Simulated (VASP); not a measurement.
# States at the surface and inside: W(111)

A slab of 11 layers with W(111) faces, relaxed. Calculated in VASP with the PBE functional (a plane-wave cutoff of 320 eV and 9 × 9 × 1 k-points). The curves give the density of states an atom of a layer. Energies come in steps of 0.2 eV.

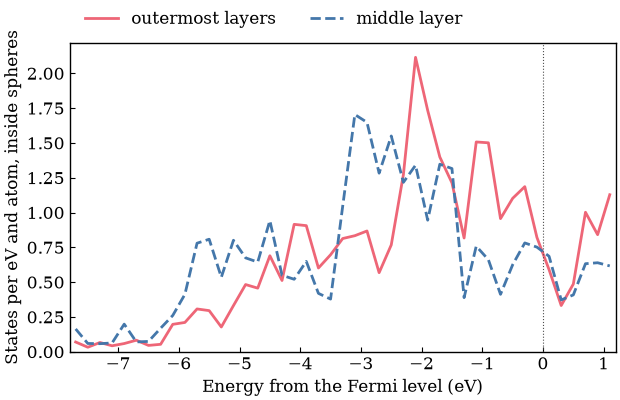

On average between −2 and 0 eV the outermost layers have 1.2 states per eV and atom, the middle layer 0.80. Between 0 and 1 eV the outermost layers have 0.65 states per eV and atom on average, the middle layer 0.55. Spin–orbit coupling is left out.

Cost of the run (VASP, SCF, PBE, W, 11 atoms, k-mesh 9×9×1, cutoff 320 eV): 30 s of wall time on 4 MPI ranks of Intel Xeon 6975P-C (Granite Rapids), shared host.
